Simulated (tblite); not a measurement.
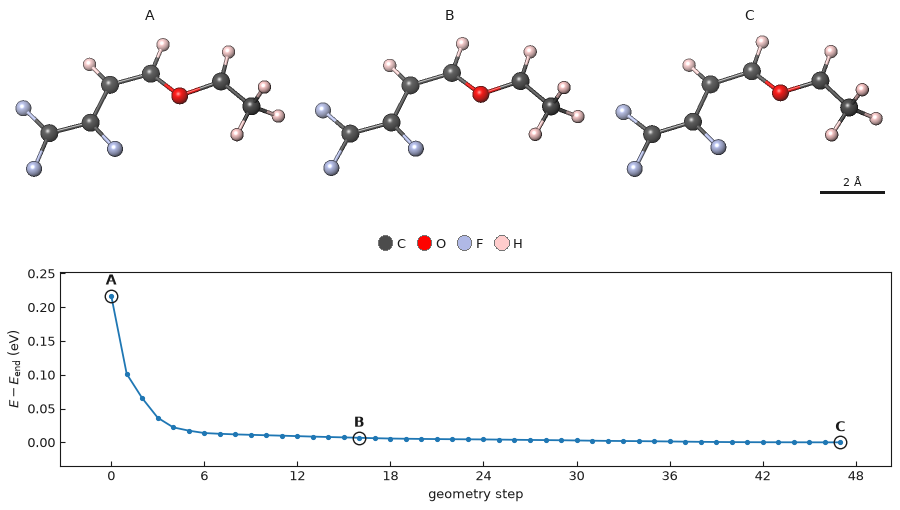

Frames of a relaxation of C$_{6}$H$_{6}$F$_{3}$O (multiplicity 2), marked on the history of the run. Style: ball-and-stick. Shown at a tilt.

Computed with GFN2-xTB geometry optimisation, gas phase in tblite 0.8.0. 

### What happens along the run?

The atom that moves furthest after the best rigid fit is an H atom (0.18 Å). By element the largest moves are H 0.18 Å, F 0.15 Å, O 0.11 Å, C 0.10 Å. Some distances before and after: C–O 1.377 → 1.317 Å, C–C 1.337 → 1.366 Å, C–O 1.353 → 1.325 Å, C–C 1.448 → 1.422 Å. Among the angles between lasting bonds that change: F–C–F 119.9° → 111.0°, C–C–F 119.6° → 126.0°, C–O–C 119.8° → 123.4°. The energy falls by 0.217 eV in 47 geometry steps. From step 0 to 16: an F atom moves most (0.10 Å), energy −0.211 eV. From step 16 to 47: an F atom moves most (0.12 Å), energy −0.007 eV.

Run time: the GFN2-xTB geometry optimisation behind this (16 atoms in its input) took 0.32 s on one thread of Intel Xeon Platinum 8581C, with a peak memory of 0.18 GiB. The host was shared, so the time is rough.
